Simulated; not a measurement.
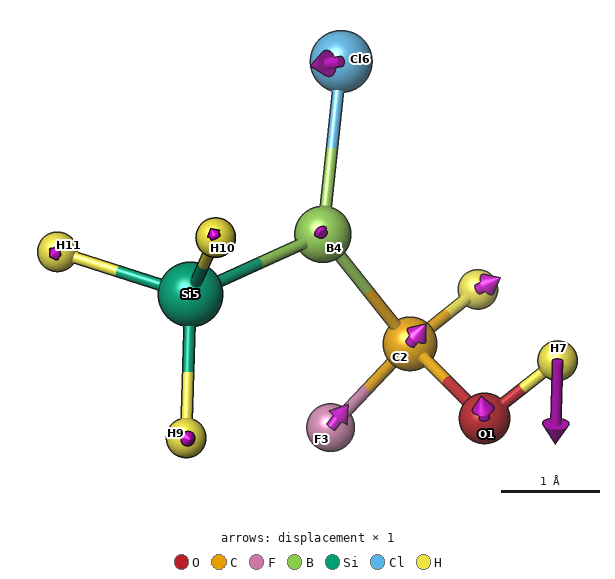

This is a relaxation of CH₅BClFOSi (coarse preliminary run). The starting structure is drawn; purple arrows show the displacements, at their true length. The two geometries are superimposed by the best rigid fit.

A ball-and-stick model, seen at a tilt.

The start comes from a force field.

Computed with RKS PBE-D4/def2-SVP.

Input file:
```yaml
crystal:
  periodic: [false, false, false]
  atoms:
    - {symbol: O, position_ang: [0.025800, -1.822500, -0.835500]}
    - {symbol: C, position_ang: [-0.696800, -0.567600, -1.056900]}
    - {symbol: F, position_ang: [-1.994500, -0.649100, -0.528800]}
    - {symbol: B, position_ang: [0.168000, 0.639000, -0.352800]}
    - {symbol: Si, position_ang: [0.403700, 0.600600, 1.551600]}
    - {symbol: Cl, position_ang: [0.722200, 2.059000, -1.352100]}
    - {symbol: H, position_ang: [0.755200, -1.804600, -1.492700]}
    - {symbol: H, position_ang: [-0.752600, -0.339600, -2.151800]}
    - {symbol: H, position_ang: [-0.182000, -0.593000, 2.189300]}
    - {symbol: H, position_ang: [1.850700, 0.628700, 1.853600]}
    - {symbol: H, position_ang: [-0.234300, 1.792200, 2.196700]}
basis:
  gaussian: {orbitals: def2-SVP}
hamiltonian: {xc: pbe, dispersion: d4}
relax: {f_tol: 0.03, max_steps: 200}
```

Run as
```bash
dft run in.yaml --threads 4 --pin off --events-out ev --progress --plain --max-ram 10444MiB
```

### Describe the change and its energy.

Over 19 geometry steps the energy falls by 12.5 kcal/mol. Largest force component: 1.7 eV/Å at the start, 0.016 eV/Å at the end. The largest move after the best rigid fit is that of H7, 0.96 Å. By element the largest moves are H 0.96 Å, Cl 0.42 Å, F 0.31 Å, C 0.30 Å, O 0.29 Å, B 0.12 Å. Some distances before and after: B4–Si5 1.919 → 2.026 Å, O1–C2 1.465 → 1.379 Å, B4–Cl6 1.823 → 1.757 Å, C2–B4 1.643 → 1.595 Å. Bond angles that change, for instance: F3–C2–B4 111.6° → 100.8°, B4–C2–H8 107.2° → 116.3°, C2–O1–H7 104.5° → 109.2°. Among other motions, groups turn about O1–C2 by about 85°. Cost: 40 s on 4 threads of Arm Neoverse V1 (shared host).
